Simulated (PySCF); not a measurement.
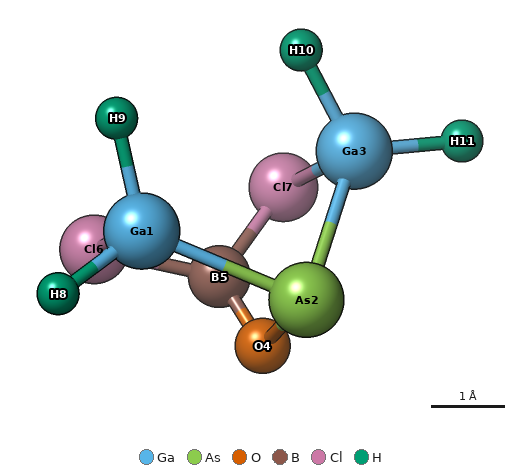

Fig. 1: The starting structure (ball-and-stick view, seen at a tilt; atoms are numbered from 1 in the order of the input). Sticks mark near contacts. Bond lengths as drawn: As–Ga 2.48 to 2.51 Å, As–O 2.02 Å, B–Cl 1.78 to 1.80 Å, B–O 1.28 Å, Cl–Ga 2.34 to 2.40 Å and Ga–H 1.58 to 1.60 Å.

## Run report: Ga$_{2}$BAsH$_{4}$Cl$_{2}$O, geometry relaxation

The run: geometry relaxation of Ga$_{2}$BAsH$_{4}$Cl$_{2}$O. Method and program: PBE0-D3(BJ)/def2-SVP geometry optimisation, gas phase (PySCF 2.14.0).

## Input file
```
{"job": {"xc": "PBE0", "basis": "def2-SVP", "d3": "d3bj", "grid": 2, "kind": "geom", "shake": 0.01}, "charge": 0, "multiplicity": 1}
Ga    -0.481935     0.534647     1.722040
As     0.477710    -1.613604     0.942892
Ga     1.580583    -0.331863    -0.906738
O     -1.097587    -1.630072    -0.322084
B     -1.212926    -0.471744    -0.842722
Cl    -2.079108     0.879427    -0.037526
Cl    -0.283897     0.004815    -2.287630
H     -1.516754     0.533002     2.911197
H      0.203310     1.971608     1.548471
H      1.960106     1.209930    -0.784362
H      2.483186    -1.114646    -1.933240
```

The first line tells a small driver script what to run in PySCF; the rest is the geometry in Å.

Run on 1 CPU thread, shared host.

Launch command:
```bash
OMP_NUM_THREADS=1 python <driver script> task.json out
```

## Output
```
step   0  E = -7106.26204073  max force = 0.041149
step   1  E = -7106.28142124  max force = 0.019641
step   2  E = -7106.28658369  max force = 0.012892
step   3  E = -7106.29114930  max force = 0.006802
step   4  E = -7106.29150469  max force = 0.001747
step   5  E = -7106.29159747  max force = 0.001069
step   6  E = -7106.29162957  max force = 0.000925
step   7  E = -7106.29164937  max force = 0.000572
step   8  E = -7106.29165664  max force = 0.000280
optimisation converged
```

## Trajectory as extended XYZ (Å, eV, eV/Å), 9 frames, from step=0 to step=8
```
11
Properties=species:S:1:pos:R:3:forces:R:3 step=0 energy=-193371.23955
Ga   -0.4819    0.5346    1.7220    0.5404   0.9544   1.5998
As    0.4777   -1.6136    0.9429   -0.6720   0.5929  -0.9317
Ga    1.5806   -0.3319   -0.9067    2.1160   0.2260   0.3382
O    -1.0976   -1.6301   -0.3221    0.0164  -1.6027   0.7395
B    -1.2129   -0.4717   -0.8427   -0.0367   0.4089   0.1592
Cl   -2.0791    0.8794   -0.0375   -0.9455   0.3198  -0.6828
Cl   -0.2839    0.0048   -2.2876   -0.8666   0.3412  -1.4498
H    -1.5168    0.5330    2.9112   -0.0469  -0.2933  -0.0003
H     0.2033    1.9716    1.5485    0.1384  -0.4767  -0.0921
H     1.9601    1.2099   -0.7844   -0.1506  -0.2458   0.2619
H     2.4832   -1.1146   -1.9332   -0.0929  -0.2247   0.0581
11
Properties=species:S:1:pos:R:3:forces:R:3 step=1 energy=-193371.76692
Ga   -0.5192    0.6006    1.8101    0.2834   0.3572   0.8504
As    0.4463   -1.5075    0.8754   -0.4027   0.3692  -0.5649
Ga    1.6808   -0.3272   -0.9755    1.0100   0.0653   0.2466
O    -1.1277   -1.6622   -0.3235   -0.0412  -0.6239   0.2535
B    -1.2487   -0.4917   -0.8557    0.4116   0.3357   0.1815
Cl   -2.1518    0.8687   -0.0534   -0.3793  -0.0407  -0.5928
Cl   -0.3265   -0.0141   -2.3580   -0.7294   0.0750  -0.3230
H    -1.5393    0.4971    3.0062   -0.0359  -0.2083  -0.0867
H     0.1958    1.9958    1.6442    0.1336  -0.1549  -0.1221
H     2.0591    1.1913   -0.7995   -0.0999  -0.0292   0.1246
H     2.5638   -1.1791   -1.9599   -0.1501  -0.1455   0.0330
11
Properties=species:S:1:pos:R:3:forces:R:3 step=2 energy=-193371.90740
Ga   -0.5242    0.6370    1.8343    0.1946   0.1281   0.5903
As    0.4462   -1.4594    0.8600   -0.2228   0.3214  -0.3834
Ga    1.7156   -0.3262   -0.9964    0.6629   0.0205   0.2106
O    -1.1191   -1.6642   -0.3090   -0.1040  -0.5851   0.2409
B    -1.2325   -0.4865   -0.8348    0.3133   0.3607   0.0144
Cl   -2.1735    0.8716   -0.0834   -0.2866  -0.0214  -0.3260
Cl   -0.3628   -0.0175   -2.3668   -0.4405   0.0470  -0.2513
H    -1.5552    0.4318    3.0048   -0.0258  -0.0908  -0.0830
H     0.1996    2.0228    1.6740    0.0825  -0.0932  -0.0854
H     2.0874    1.1876   -0.7951   -0.0488  -0.0101   0.0502
H     2.5512   -1.2254   -1.9773   -0.1248  -0.0771   0.0229
11
Properties=species:S:1:pos:R:3:forces:R:3 step=3 energy=-193372.03163
Ga   -0.5424    0.6756    1.9079    0.0384  -0.1344   0.0588
As    0.4519   -1.3577    0.8249    0.0545   0.1751  -0.0231
Ga    1.7916   -0.3112   -1.0298    0.0448  -0.0117   0.1132
O    -1.1118   -1.6601   -0.2747   -0.0086  -0.3498   0.0353
B    -1.1901   -0.4678   -0.8047    0.0656   0.2230  -0.0549
Cl   -2.2179    0.8568   -0.1174   -0.1292   0.0877  -0.0245
Cl   -0.4142   -0.0187   -2.3886   -0.0930  -0.0091  -0.0978
H    -1.6080    0.3320    3.0030   -0.0156   0.0351  -0.0082
H     0.1932    2.0452    1.7445    0.0365   0.0248   0.0095
H     2.1858    1.1967   -0.8578    0.0140  -0.0179   0.0117
H     2.4946   -1.3192   -1.9970   -0.0074  -0.0229  -0.0200
11
Properties=species:S:1:pos:R:3:forces:R:3 step=4 energy=-193372.04130
Ga   -0.5495    0.6733    1.9272    0.0243  -0.0714  -0.0399
As    0.4627   -1.3297    0.8168    0.0125   0.0899   0.0265
Ga    1.8045   -0.3052   -1.0373   -0.0271  -0.0237   0.0403
O    -1.0959   -1.6683   -0.2776   -0.0122  -0.0892   0.0296
B    -1.1814   -0.4650   -0.7977    0.0376   0.0710  -0.0377
Cl   -2.2294    0.8566   -0.1247   -0.0480  -0.0062   0.0293
Cl   -0.4338   -0.0196   -2.3960   -0.0150  -0.0001  -0.0718
H    -1.6299    0.3299    3.0060   -0.0072   0.0198  -0.0020
H     0.1977    2.0396    1.7679    0.0134   0.0083   0.0301
H     2.2110    1.1983   -0.8729    0.0254  -0.0048   0.0036
H     2.4766   -1.3381   -2.0015   -0.0036   0.0065  -0.0080
11
Properties=species:S:1:pos:R:3:forces:R:3 step=5 energy=-193372.04383
Ga   -0.5539    0.6736    1.9358    0.0010  -0.0099  -0.0550
As    0.4696   -1.3068    0.8159   -0.0059   0.0176   0.0048
Ga    1.8094   -0.3027   -1.0430   -0.0334  -0.0166   0.0126
O    -1.0862   -1.6672   -0.2756    0.0375   0.0243  -0.0169
B    -1.1738   -0.4613   -0.7991   -0.0112  -0.0295   0.0171
Cl   -2.2441    0.8443   -0.1233    0.0133  -0.0059   0.0074
Cl   -0.4422   -0.0176   -2.4069   -0.0100  -0.0023   0.0069
H    -1.6392    0.3231    3.0063   -0.0072   0.0139   0.0024
H     0.1949    2.0419    1.7900   -0.0010  -0.0021   0.0297
H     2.2360    1.1955   -0.8860    0.0201  -0.0007  -0.0004
H     2.4619   -1.3512   -2.0038   -0.0032   0.0112  -0.0088
11
Properties=species:S:1:pos:R:3:forces:R:3 step=6 energy=-193372.04470
Ga   -0.5574    0.6732    1.9373   -0.0108   0.0139  -0.0348
As    0.4751   -1.2976    0.8171    0.0023  -0.0034   0.0044
Ga    1.8091   -0.3013   -1.0457   -0.0142  -0.0024   0.0007
O    -1.0741   -1.6700   -0.2773    0.0062   0.0475  -0.0047
B    -1.1709   -0.4627   -0.7975   -0.0089  -0.0408   0.0000
Cl   -2.2480    0.8387   -0.1231    0.0206  -0.0210   0.0161
Cl   -0.4482   -0.0159   -2.4082    0.0030   0.0017   0.0108
H    -1.6477    0.3251    3.0038   -0.0051   0.0020  -0.0015
H     0.1928    2.0423    1.8068    0.0005  -0.0008   0.0177
H     2.2504    1.1936   -0.8942    0.0104  -0.0017   0.0010
H     2.4514   -1.3538   -2.0085   -0.0038   0.0049  -0.0097
11
Properties=species:S:1:pos:R:3:forces:R:3 step=7 energy=-193372.04524
Ga   -0.5611    0.6755    1.9369   -0.0154   0.0208  -0.0081
As    0.4817   -1.2892    0.8193    0.0112  -0.0088   0.0014
Ga    1.8095   -0.3008   -1.0493    0.0088   0.0026  -0.0055
O    -1.0634   -1.6711   -0.2762   -0.0049   0.0272  -0.0035
B    -1.1685   -0.4650   -0.7967   -0.0094  -0.0294  -0.0060
Cl   -2.2528    0.8291   -0.1201    0.0128  -0.0070   0.0126
Cl   -0.4512   -0.0120   -2.4077    0.0036   0.0014   0.0140
H    -1.6553    0.3233    2.9986   -0.0022  -0.0047  -0.0042
H     0.1864    2.0478    1.8244    0.0009  -0.0027   0.0019
H     2.2670    1.1897   -0.9015    0.0012  -0.0005   0.0022
H     2.4404   -1.3556   -2.0175   -0.0067   0.0012  -0.0049
11
Properties=species:S:1:pos:R:3:forces:R:3 step=8 energy=-193372.04544
Ga   -0.5639    0.6779    1.9359   -0.0119   0.0098   0.0036
As    0.4872   -1.2848    0.8207    0.0103  -0.0029   0.0019
Ga    1.8114   -0.3005   -1.0518    0.0144   0.0030  -0.0041
O    -1.0571   -1.6718   -0.2745   -0.0049   0.0058  -0.0011
B    -1.1682   -0.4671   -0.7954   -0.0042  -0.0116  -0.0067
Cl   -2.2562    0.8224   -0.1167    0.0015   0.0033   0.0084
Cl   -0.4520   -0.0081   -2.4047    0.0010   0.0011   0.0068
H    -1.6596    0.3193    2.9940    0.0000  -0.0054  -0.0032
H     0.1801    2.0528    1.8332    0.0014  -0.0018  -0.0062
H     2.2780    1.1874   -0.9047   -0.0021  -0.0001   0.0024
H     2.4330   -1.3558   -2.0257   -0.0054  -0.0011  -0.0017
```

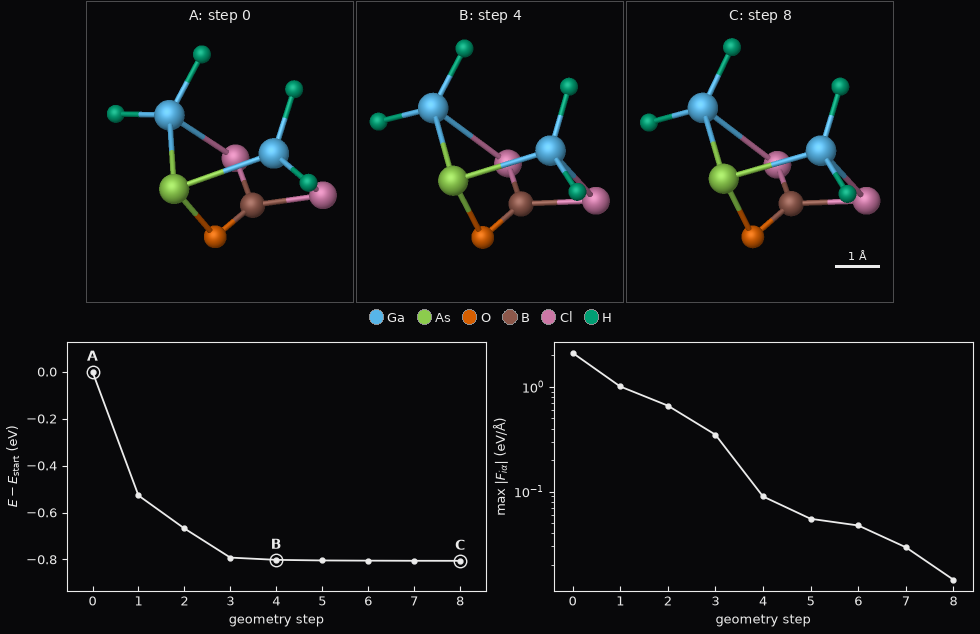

Fig. 2: Frames of the relaxation (ball-and-stick view, seen at a tilt) above the curves, on which the letters mark them (steps are counted from 0).

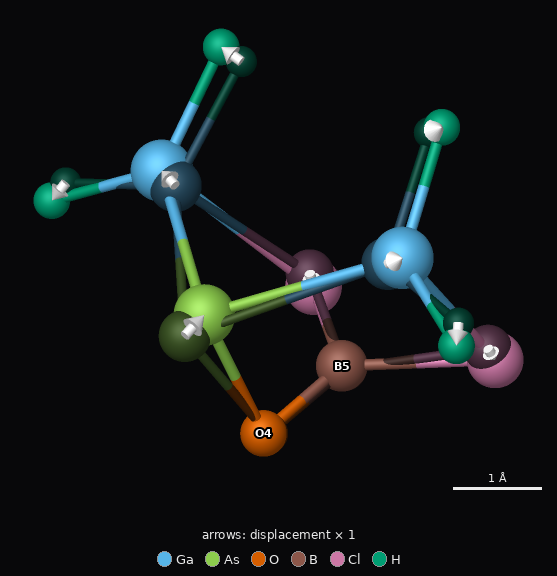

Fig. 3: Start (faint) and end (solid) with the displacements as white arrows, at true length (ball-and-stick view, seen at a tilt). The two geometries are laid on each other by the best rigid fit. Over 8 geometry steps the energy falls by 0.806 eV. Largest force component: 2.1 eV/Å at the start, 0.014 eV/Å at the end. As2 moves most after the best rigid fit: 0.35 Å. By element the largest moves are As 0.35 Å, H 0.34 Å, Ga 0.27 Å, Cl 0.21 Å, O 0.08 Å, B 0.07 Å. Distances before and after: Ga3–Cl7 2.344 → 2.653 Å, Ga1–Cl6 2.401 → 2.664 Å, As2–O4 2.020 → 1.932 Å, O4–B5 1.275 → 1.317 Å. Among the angles that change: Ga1–As2–Ga3 87.7° → 104.4°, H8–Ga1–H9 111.3° → 125.3°, As2–O4–B5 108.6° → 96.2°. (Atoms are counted from 1 in the order of the input.)

## Results in brief

```tsv
quantity	value
outcome	converged
total energy	−7106.291657 hartree
dipole moment	0.97 D
point group	C1
wall time	5.7 min
peak memory	1.3 GiB
```

Hardware: one thread of Arm Neoverse V2. The machine was shared with other jobs.
